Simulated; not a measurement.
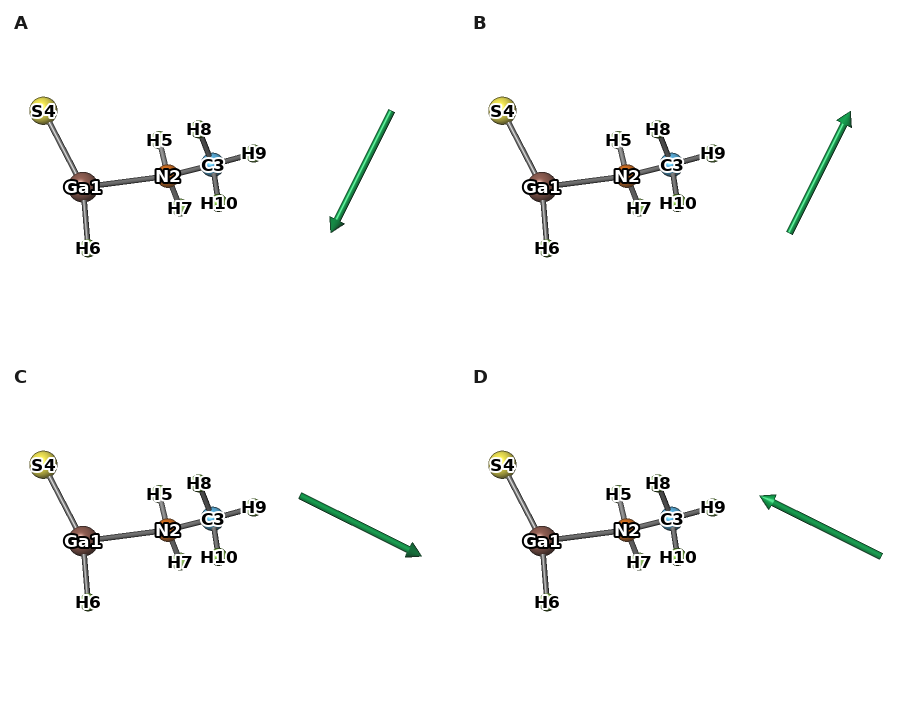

The same molecule four times, each with an arrow. Computed geometry: PBE0-D4/def2-TZVP optimisation. Method: RKS PBE0-D4/def2-TZVP.

Which arrow points along the dipole moment, from the negative to the positive end?

Answer. C. The dipole moment is 7.42 D; it points from the side of S4 to the side of H9 (the outermost atoms at the two ends).

Timing: the PBE0-D4/def2-TZVP run behind this (10 atoms in its input) took 71 s of wall time on 4 threads of Arm Neoverse V1. The host was shared with other jobs. The program was a development build.
